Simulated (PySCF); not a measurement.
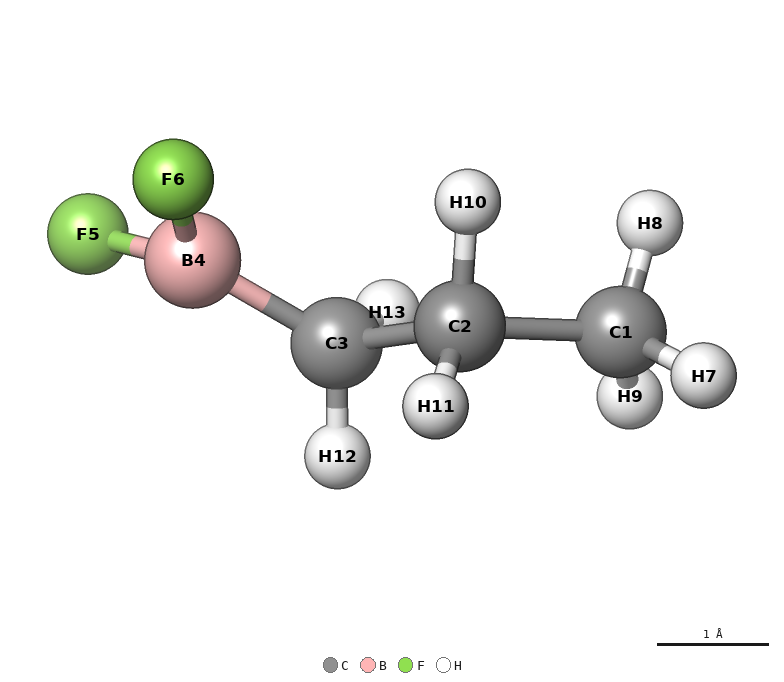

Orthographic view with a scale bar. Geometry: a frame of a GFN2-xTB molecular-dynamics simulation, not a minimum.

Reconstruct the coordinates (Å) as seen: x to the right, y up, z towards the viewer, origin at the mean of the atomic positions.

```xyz
13
C3H7BF2
C    1.79  -0.19   0.02
C    0.34  -0.13   0.62
C   -0.77  -0.29  -0.37
B   -2.06   0.46  -0.09
F   -3.01   0.70  -1.03
F   -2.24   1.19   0.95
H    2.54  -0.58   0.75
H    2.06   0.80  -0.24
H    1.88  -0.77  -0.92
H    0.42   0.99   0.87
H    0.12  -0.86   1.38
H   -0.76  -1.31  -0.62
H   -0.31  -0.01  -1.32
```

The PBE0/pcSseg-1 NMR shielding run behind this (13 atoms in its input) took 28 s on one thread (processor not recorded).
